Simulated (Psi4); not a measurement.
# CEPA(0)/6-31+G(d,p) (Cartesian functions) run of Li3H3 ((LiH)3 ring)

What is the energy difference between two shapes of Li3H3 ((LiH)3 ring) at CEPA(0)/6-31+G** (Cartesian functions)? 

The calculation is run with Psi4 1.11.

3 further runs of the same task are left out: 3 set aside as unsound or not needed.

### 1 The system as given

Li3H3 has 6 atoms, charge 0, and is taken as a singlet. Geometry: a GFN2-xTB relaxation, a rough one for these elements and not checked as a minimum.

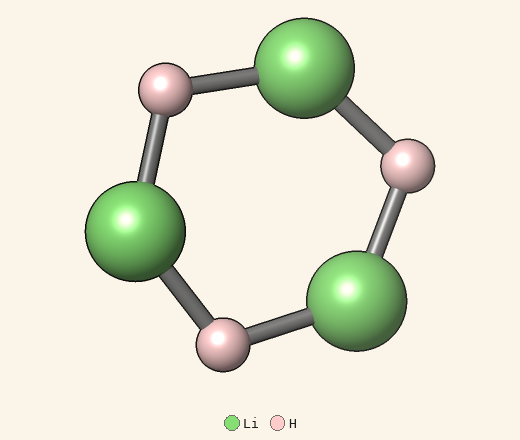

Viewed from a chosen angle; lithium green, hydrogen pink.

### 2 The energy at CEPA(0)/6-31+G(d,p) (Cartesian functions)

Input file input.json:

```json
{
  "schema_name": "qcschema_input",
  "schema_version": 1,
  "molecule": {
    "schema_name": "qcschema_molecule",
    "schema_version": 2,
    "symbols": ["Li", "H", "Li", "H", "Li", "H"],
    "geometry": [0.94410717, 1.69351586, -2.08344195, 3.05963667, 0.27179931, -0.51702907, 1.85270639, -1.45295373, 1.6049066, -1.03454946, -1.85765747, 2.27511687, -2.79673797, -0.24086449, 0.47895109, -2.0251439, 1.58616052, -1.75850354],
    "molecular_charge": 0,
    "molecular_multiplicity": 1,
    "fix_com": true,
    "fix_orientation": true
  },
  "driver": "energy",
  "model": {
    "method": "cepa(0)",
    "basis": "6-31+G**"
  },
  "keywords": {
    "scf_type": "pk",
    "freeze_core": true
  }
}
```

Started as:

```sh
$ psi4 --qcschema input.json -n 1 --memory 1600MB
```

stdout:

```text
[...]
  Running in c1 symmetry.
[...]
  Nuclear repulsion =   13.558845023010601
[...]
  Multiplicity = 1
[...]
  Nalpha       = 6
  Nbeta        = 6
[...]
    Number of basis functions: 72
[...]
   @RHF iter   1:   -24.04395384739750   -8.28415e-01   2.50834e-03 ADIIS/DIIS
[...]
   @RHF iter   8:   -24.07655352443998   -1.37135e-12   1.09164e-09 DIIS
[...]
    Orbital Energies [Eh]
    ---------------------
    Doubly Occupied:
       1A     -2.384031     2A     -2.382936     3A     -2.382924
       4A     -0.396784     5A     -0.353325     6A     -0.353180
[...]
  @RHF Final Energy:   -24.07655352443998
   => Energetics <=
    Nuclear Repulsion Energy =             13.5588450230106012
    One-Electron Energy =                 -58.7644362964022378
    Two-Electron Energy =                  21.1290377489516530
    Total Energy =                        -24.0765535244399800
[...]
 Multipole Moments:
 ------------------------------------------------------------------------------------
     Multipole            Electronic (a.u.)      Nuclear  (a.u.)        Total (a.u.)
 ------------------------------------------------------------------------------------
 L = 1.  Multiply by 2.5417464519 to convert [e a0] to [Debye]
 Dipole X            :          0.0000628            0.0001701            0.0002329
 Dipole Y            :         -0.0001855           -0.0006047           -0.0007902
 Dipole Z            :          0.0001644            0.0008315            0.0009958
 Magnitude           :                                                    0.0012924
[...]
      * SCS-MP2 total energy:                  -24.155836974465
[...]
      * MP2 total energy:                      -24.143808939407
[...]
```

The result, in JSON:

```text
{
 "driver": "energy",
 "model": {
  "method": "cepa(0)",
  "basis": "6-31+G**"
 },
 "success": true,
 "return_result": -24.164652556241613,
 "properties": {
  "calcinfo_nbasis": 72,
  "calcinfo_nmo": 72,
  "calcinfo_nalpha": 6,
  "calcinfo_nbeta": 6,
  "calcinfo_natom": 6,
  "nuclear_repulsion_energy": 13.558845023010601,
  "return_energy": -24.164652556241613,
  "scf_one_electron_energy": -58.76443629640224,
  "scf_two_electron_energy": 21.129037748951653,
  "scf_dipole_moment": [0.0002329174135269757, -0.0007902061300630384, 0.0009958427501757655],
  "scf_total_energy": -24.07655352443998,
  "scf_iterations": 8,
  "mp2_same_spin_correlation_energy": -0.0016419783871018674,
  "mp2_opposite_spin_correlation_energy": -0.06561343657969067,
  "mp2_singles_energy": 0.0,
  "mp2_doubles_energy": -0.06725541496679253,
  "mp2_correlation_energy": -0.06725541496679253,
  "mp2_total_energy": -24.14380893940677
 }
}
```

Run time: 5.4 s. Hardware: 1 thread of Intel Xeon 6975P-C (Granite Rapids), shared host; peak memory 0.38 GiB.

### 3 The distorted shape

Input file job.dat:

```
memory 1600 mb

molecule mol {
  Li
  H 1 R2
  Li 2 R3 1 A3
  H 3 R4 2 A4 1 D4
  Li 4 R5 3 A5 2 D5
  H 1 R6 2 A6 3 D6

  R2 = 1.689775
  R3 = 1.503123
  A3 = 105.99886
  R4 = 1.526407
  A4 = 136.26923
  D4 = -7.08042
  R5 = 1.516442
  A5 = 114.56071
  D5 = 6.76324
  R6 = 1.529893
  A6 = 127.69923
  D6 = 7.2043
  units angstrom
  no_reorient
  no_com
}

set {
  basis 6-31+G**
  reference rhf
  scf_type pk
  freeze_core true
}

e, wfn = energy("cepa(0)", return_wfn=True)
```

Started as:

```sh
$ psi4 job.dat job.out -n 1
```

job.out:

```text
[...]
  Running in c1 symmetry.
[...]
  Nuclear repulsion =   13.588171773070181
[...]
  Multiplicity = 1
[...]
  Nalpha       = 6
  Nbeta        = 6
[...]
    Number of basis functions: 72
[...]
   @RHF iter   1:   -24.03696698877896   -8.19565e-01   2.52756e-03 DIIS/ADIIS
[...]
   @RHF iter   8:   -24.07010459458368   -3.40705e-12   2.99447e-09 DIIS
[...]
    Orbital Energies [Eh]
    ---------------------
    Doubly Occupied:
       1A     -2.392599     2A     -2.385591     3A     -2.372520
       4A     -0.397444     5A     -0.356774     6A     -0.347898
[...]
  @RHF Final Energy:   -24.07010459458368
   => Energetics <=
    Nuclear Repulsion Energy =             13.5881717730701812
    One-Electron Energy =                 -58.8109008042758177
    Two-Electron Energy =                  21.1526244366219558
    Total Energy =                        -24.0701045945836825
[...]
 Multipole Moments:
 ------------------------------------------------------------------------------------
     Multipole            Electronic (a.u.)      Nuclear  (a.u.)        Total (a.u.)
 ------------------------------------------------------------------------------------
 L = 1.  Multiply by 2.5417464519 to convert [e a0] to [Debye]
 Dipole X            :          0.2781690           -0.1290985            0.1490705
 Dipole Y            :         -0.3683110            0.1570850           -0.2112260
 Dipole Z            :         -0.3868036            0.1547528           -0.2320508
 Magnitude           :                                                    0.3473989
[...]
      * SCS-MP2 total energy:                  -24.149543514947
[...]
      * MP2 total energy:                      -24.137497411858
[...]
```

Run time: 5.1 s. Hardware: 1 thread of Intel Xeon 6975P-C (Granite Rapids), shared host; peak memory 0.38 GiB.

### 4 Outcome

Level: CEPA(0)/6-31+G** (Cartesian functions), 3 core orbitals frozen.

```
                                                    quantity         value
                                   first shape: total energy  -24.16465 Eh
            first shape: HOMO energy (Hartree–Fock orbitals)      -9.61 eV
            first shape: LUMO energy (Hartree–Fock orbitals)       0.28 eV
          first shape: HOMO–LUMO gap (Hartree–Fock orbitals)       9.89 eV
    first shape: correlation energy (3 core orbitals frozen)     -88.1 mEh
                               distorted shape: total energy  -24.15845 Eh
        distorted shape: HOMO energy (Hartree–Fock orbitals)      -9.47 eV
        distorted shape: LUMO energy (Hartree–Fock orbitals)       0.26 eV
      distorted shape: HOMO–LUMO gap (Hartree–Fock orbitals)       9.73 eV
distorted shape: correlation energy (3 core orbitals frozen)     -88.3 mEh
                      energy change with the atoms displaced      0.169 eV
```

With the atoms displaced the energy rises by 0.17 eV (3.9 kcal/mol). The first shape isn't relaxed at this level, so the change isn't measured from a minimum.
